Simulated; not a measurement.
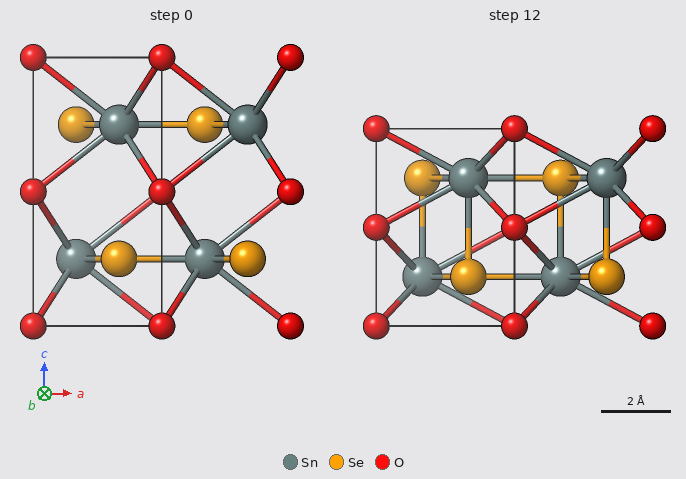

The structure of crystalline SnSeO (a generated structure, set up in P6_3/mmc) before (left) and after (right) a relaxation, at one scale.

A ball-and-stick model of the cell of the calculation, repeated 2 × 1 × 1 with one cell outlined, seen along the b axis.

Theory: DFT PBE, scalar-relativistic, plane waves, PAW. Set-up: plane-wave cutoff 420 eV; k-point mesh 12 × 12 × 6; occupations gaussian; smearing width 0.1 eV; no spin polarisation; cell and atoms relaxed; force threshold 0.01 eV/Å; at most 80 steps.

Q: What changed between the two?

A: No atom moves by more than 0.005 Å relative to the cell. The drawn cell changes as follows: a = b 4.309 → 4.631 Å (+7.5 %), c 7.793 → 5.726 Å (−26.5 %); the volume changes by −15.1 %. Some distances before and after: Se–Sn 3.896 → 2.863 Å, Se–Sn 2.488 → 2.673 Å, O–Sn 3.160 → 3.033 Å. New near contacts form, among them: Se–Sn (3.90 → 2.86 Å). The space group stays P6_3/mmc (No. 194). Over 10 accepted moves (12 points after the start) the energy falls by 340 meV per atom. All forces vanish by symmetry, so only the cell relaxes. Pressure: 3.47 GPa at the start and 0.04 GPa at the end. The SCF was repeated twice at an unchanged geometry on a basis and grid sized afresh for the cell, which shifted the energy by 3.9 meV per atom at most. Cost: 4.6 min on 1 thread of AMD EPYC 7B13 (Zen 3), on a shared host, peak memory 0.68 GiB.
